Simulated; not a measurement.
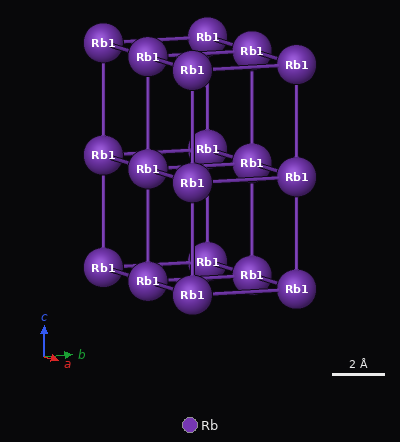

Figure 1. The structure as given in the input (ball-and-stick view of the cell of the calculation, repeated 2 × 1 × 2, seen slightly off an axis; atoms are numbered from 1 in the order of the input). An atom can appear more than once, as a periodic image. Near neighbours in the periodic cell (some may lie outside the picture): Rb has 6 Rb at 4.37 Å.

## Single-point calculation of Rb

Rb (1 atom in the cell), set up with DFT, LDA, all-electron LAPW.

## The input
```yaml
crystal:
  lattice:
    - [4.3745061538, 0.0, 0.0]
    - [0.0, 4.3745061538, 0.0]
    - [0.0, 0.0, 4.3745061538]
  atoms:
    - { symbol: Rb, position: [0.0, 0.0, 0.0] }
kpoints:
  mp_grid: { grid: [10, 10, 10] }
  band_path:
    path:
      - [0.0, 0.0, 0.0]
      - [0.0, 0.5, 0.0]
      - [0.5, 0.5, 0.0]
      - [0.0, 0.0, 0.0]
      - [0.5, 0.5, 0.5]
      - [0.0, 0.5, 0.0]
      - [0.5, 0.5, 0.5]
      - [0.5, 0.5, 0.0]
    npoints: 14
scf:
  occupations: { method: fermi_dirac, width: 0.05 }
  mixing: { algorithm: anderson, beta: 1.5, ndim: 1, preconditioner: none }
  max_iter: 100
hamiltonian:
  xc: lda
  pseudopotentials: { kind: all_electron, lapw: { basis_error: 0.001 } }
output:
  forces: true
  stress: true
  eigenvalues: true
  populations: true
```

Launch command:
```bash
dft run input.yaml --threads 1 --pin off --max-ram 2048MiB --backend cpu --events-out ev --progress --plain --runs-dir out
```

## Output
```
Error: invalid value for `scf.mixing.beta`: must be finite and in (0, 1]; got 1.5
```

## Outcome

| quantity | value |
| --- | --- |
| outcome | refused by the program |
| space group (tolerance 0.01 Å) | Pm-3m (221) |
| hardware | 1 thread of Arm Neoverse V1, 112 GiB of memory available, shared host |

## Diagnosis

A setting was made wrong on purpose: mixing far too strong (`scf.mixing`). Undamped mixing lets the charge slosh. The program refused the input: “invalid value for `scf.mixing.beta`: must be finite and in (0, 1]; got 1.5”

The run behind this lasted 0.03 s of wall time on one thread of Arm Neoverse V1. The machine was shared, so the time is rough. The program was a development build.
